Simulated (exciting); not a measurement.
**Core excitons at the Pb L₃ edge of PbO (Litharge)**

Aim: the Pb L₃ absorption edge of PbO (Litharge) with the electron–hole interaction treated explicitly, and what each term of the kernel does.

Program: exciting sodium. Level of theory: X-ray absorption, core-level Bethe-Salpeter equation, exchange and statically screened direct term, Tamm-Dancoff, all-electron LAPW+lo PBE. Results are calculated unless marked as measured.

The database entry behind the starting cell differs from later determinations by our own check (an axis about 0.4 % long against later determinations), so it need not match the best structure at ambient conditions.

### 1. The structure

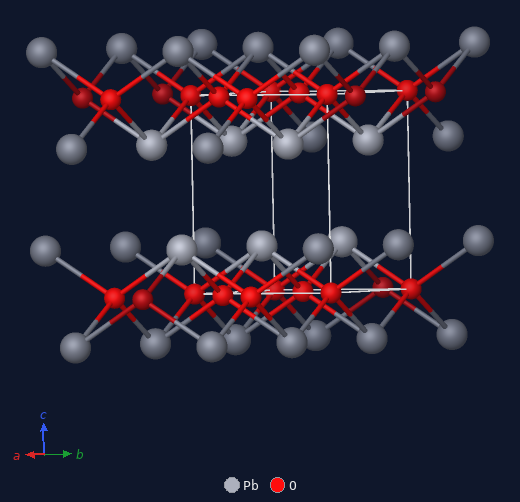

The cell as given, slightly off an axis (lead light grey, oxygen red). 2×1×1 cells are drawn. Some periodic images of atoms are drawn too.

As a file:

```cif
data_structure
_symmetry_space_group_name_H-M 'P 1'
_symmetry_Int_Tables_number 1
_cell_length_a 3.9900
_cell_length_b 3.9900
_cell_length_c 5.0100
_cell_angle_alpha 90.000
_cell_angle_beta 90.000
_cell_angle_gamma 90.000
_cell_volume 79.76
loop_
_atom_site_label
_atom_site_type_symbol
_atom_site_fract_x
_atom_site_fract_y
_atom_site_fract_z
_atom_site_occupancy
Pb1 Pb 0.50000 0.00000 0.76000 1
Pb2 Pb 0.00000 0.50000 0.24000 1
O3 O 0.50000 0.50000 0.00000 1
O4 O 0.00000 0.00000 0.00000 1
```

Differences between curves are given as r.m.s. difference over r.m.s. height.

### 2. Ground state

The species files are the program's own, with muffin-tin radii set in the input.

Input file input.xml:

```
<input>
  <title>PbO</title>
  <structure speciespath="." autormt="false" epslat="1.0e-5">
    <crystal>
      <basevect>7.5400072359 0.0000000000 0.0000000000</basevect>
      <basevect>0.0000000000 7.5400072359 0.0000000000</basevect>
      <basevect>0.0000000000 0.0000000000 9.4675278826</basevect>
    </crystal>
    <species speciesfile="Pb.xml" rmt="2.240">
      <atom coord="0.5000000000 0.0000000000 0.7600000000"/>
      <atom coord="0.0000000000 0.5000000000 0.2400000000"/>
    </species>
    <species speciesfile="O.xml" rmt="2.030">
      <atom coord="0.5000000000 0.5000000000 0.0000000000"/>
      <atom coord="0.0000000000 0.0000000000 0.0000000000"/>
    </species>
  </structure>
  <groundstate do="fromscratch" xctype="GGA_PBE" ngridk="4 4 3" rgkmax="7" gmaxvr="14" nempty="8" swidth="0.001" maxscl="100" epsengy="1e-5"/>
</input>
```

Run with:

```
$ OMP_NUM_THREADS=1 mpirun -n 2 exciting
```

Output:

```text
EXCITING SODIUM started
********************************************************************************
* Ground-state run starting from atomic densities                              *
********************************************************************************
+ Starting initialization                                                      +
 Lattice vectors (cartesian) :
      7.5400072359      0.0000000000      0.0000000000
      0.0000000000      7.5400072359      0.0000000000
      0.0000000000      0.0000000000      9.4675278826
 Reciprocal lattice vectors (cartesian) :
      0.8333129015      0.0000000000      0.0000000000
      0.0000000000      0.8333129015      0.0000000000
      0.0000000000      0.0000000000      0.6636563826
 Unit cell volume                           :     538.2451412427
 Brillouin zone volume                      :       0.4608498887
 Species :    1 (Pb)
     parameters loaded from                 :    Pb.xml
     name                                   :    lead
     nuclear charge                         :     -82.00000000
     electronic charge                      :      82.00000000
     atomic mass                            :  377702.49410000
     muffin-tin radius                      :       2.24000000
     # of radial points in muffin-tin       :     600
     atomic positions (lattice) :
       1 :   0.00000000  0.00000000  0.00000000
       2 :   0.50000000  0.50000000  0.48000000
 Species :    2 (O)
     parameters loaded from                 :    O.xml
     name                                   :    oxygen
     nuclear charge                         :      -8.00000000
     electronic charge                      :       8.00000000
     atomic mass                            :   29165.12203000
     muffin-tin radius                      :       2.03000000
     # of radial points in muffin-tin       :     250
     atomic positions (lattice) :
       1 :   0.00000000  0.50000000  0.24000000
       2 :   0.50000000  0.00000000  0.24000000
 Total number of atoms per unit cell        :       4
 Spin treatment                             :    spin-unpolarised
 Number of Bravais lattice symmetries       :      16
 Number of crystal symmetries               :      16
 k-point grid                               :       4    4    3
 Total number of k-points                   :      12
 k-point set is reduced with crystal symmetries
 R^MT_min * |G+k|_max (rgkmax)              :       7.00000000
 Species with R^MT_min                      :       2 (O)
 Maximum |G+k| for APW functions            :       3.44827586
 Maximum |G| for potential and density      :      14.00000000
 G-vector grid sizes                        :      36    36    45
 Total number of G-vectors                  :   24943
 Maximum angular momentum used for
     APW functions                          :       8
     computing H and O matrix elements      :       8
     potential and density                  :       8
     inner part of muffin-tin               :       2
 Total nuclear charge                       :    -180.00000000
 Total electronic charge                    :     180.00000000
 Total core charge                          :     140.00000000
 Total valence charge                       :      40.00000000
 Number of empty states                     :       8
 Total number of valence states             :      29
 Maximum Hamiltonian size                   :     424
 Maximum number of plane-waves              :     388
 Total number of local-orbitals             :      36
 Exchange-correlation type                  :      20
     Perdew-Burke-Ernzerhof, Phys. Rev. Lett. 77, 3865 (1996)
     Generalised gradient approximation (GGA)
 Smearing scheme                            :    Gaussian
 Smearing width                             :       0.00100000
 Using multisecant Broyden potential mixing
+ Ending initialization                                                        +
********************************************************************************
* Groundstate module started                                                   *
********************************************************************************
 Output level for this task is set to normal
+ Self-consistent loop started                                                 +
 Density and potential initialised from atomic data
+ SCF iteration number :    1                                                  +
 Total energy                               :    -41999.72328868
 _______________________________________________________________
 Fermi energy                               :         0.18415324
 Kinetic energy                             :     48901.92699863
 Coulomb energy                             :    -90103.05047689
 Exchange energy                            :      -787.95916530
 Correlation energy                         :       -10.64064512
 DOS at Fermi energy (states/Ha/cell)       :         0.00000000
 Electron charges :
     core                                   :       140.00000000
     core leakage                           :         0.03341239
     valence                                :        40.00000000
     interstitial                           :         4.95408125
     charge in muffin-tin spheres :
                  atom     1    Pb          :        78.66864705
                  atom     2    Pb          :        78.66864705
                  atom     3     O          :         8.85431232
                  atom     4     O          :         8.85431232
     total charge in muffin-tins            :       175.04591875
     total charge                           :       180.00000000
 Estimated fundamental gap                  :         0.11560112
        valence-band maximum at    1      0.0000  0.0000  0.0000
     conduction-band minimum at    6      0.5000  0.5000  0.0000
[... further iterations ...]
| Convergence targets achieved. Performing final SCF iteration                 +
 Total energy                               :    -42007.83219103
 _______________________________________________________________
 Fermi energy                               :         0.19569078
 Kinetic energy                             :     48889.57509840
 Coulomb energy                             :    -90099.62261016
 Exchange energy                            :      -787.13326383
 Correlation energy                         :       -10.65141545
 DOS at Fermi energy (states/Ha/cell)       :         0.00000000
 Electron charges :
     core                                   :       140.00000000
     core leakage                           :         0.03252236
     valence                                :        40.00000000
     interstitial                           :         5.95242500
     charge in muffin-tin spheres :
                  atom     1    Pb          :        78.84216906
                  atom     2    Pb          :        78.84216906
                  atom     3     O          :         8.18161844
                  atom     4     O          :         8.18161844
     total charge in muffin-tins            :       174.04757500
     total charge                           :       180.00000000
 Estimated fundamental gap                  :         0.04401589
        valence-band maximum at    1      0.0000  0.0000  0.0000
     conduction-band minimum at    6      0.5000  0.5000  0.0000
+ Self-consistent loop stopped                                                 +
 STATE.OUT is written
********************************************************************************
* Groundstate module stopped                                                   *
********************************************************************************
 Total time spent (seconds)                 :        39.88
| EXCITING SODIUM stopped                                                      =
```

Wall time 42 s (2 MPI ranks of Arm Neoverse V2, shared host).

The mesh shows a gap of 1.20 eV. Core levels (Dirac, from the valence top):

```csv
atom,level,energy (eV)
Pb,3s1/2,-3768.3
Pb,3p1/2,-3486.4
Pb,3p3/2,-2997.7
Pb,3d3/2,-2535.3
Pb,3d5/2,-2431.3
Pb,4s1/2,-849.0
Pb,4p1/2,-727.0
Pb,4p3/2,-607.4
Pb,4d3/2,-409.0
Pb,4d5/2,-386.7
Pb,4f5/2,-129.9
Pb,4f7/2,-124.9
Pb,5s1/2,-138.4
Pb,5p1/2,-96.8
Pb,5p3/2,-74.5
```

### 3. A richer basis for the empty states

Each species file gets more local orbitals, built from u and its energy derivative at 0.15 Ha and u at 0.9 Ha.

input.xml is that of step 2.

Input file SPECIES.xml, added lines:

```
<lo l="L">  <!-- L = 0, 1, 2, and 3 from Cs on -->
  <wf matchingOrder="0" trialEnergy="0.1500" searchE="false"/>
  <wf matchingOrder="1" trialEnergy="0.1500" searchE="false"/>
  <wf matchingOrder="0" trialEnergy="0.9000" searchE="false"/>
</lo>
```

Run with:

```
$ OMP_NUM_THREADS=1 mpirun -n 2 exciting
```

Output:

```text
EXCITING SODIUM started
********************************************************************************
* Ground-state run starting from atomic densities                              *
********************************************************************************
+ Starting initialization                                                      +
[... lattice and species ...]
 Spin treatment                             :    spin-unpolarised
 Number of Bravais lattice symmetries       :      16
[...]
valence-band maximum at    1      0.0000  0.0000  0.0000
     conduction-band minimum at    6      0.5000  0.5000  0.0000
+ Self-consistent loop stopped                                                 +
 STATE.OUT is written
********************************************************************************
* Groundstate module stopped                                                   *
********************************************************************************
 Total time spent (seconds)                 :        47.58
| EXCITING SODIUM stopped                                                      =
[key lines of the parts left out:]
Total energy                               :    -42007.83469003
Fermi energy                               :         0.19596226
```

Run time: 50 s. Hardware: 2 MPI ranks.

Against the first ground state the total energy moves by -17 meV an atom and the gap by -0.03 eV.

(Part 1 of 3 ends here.)

[Banner, clock and machine lines of the logs are left out without a mark of their own.]

[Logs are printed without paths, hosts, clocks, repeated set-up lines and the standing remarks that a program may print on its own settings, such as how far it seeks lower states.]

[Hosts, paths, dates, database ids (printed as entryN), source tags and the programs' standing remarks are cut or masked in the printed files.]
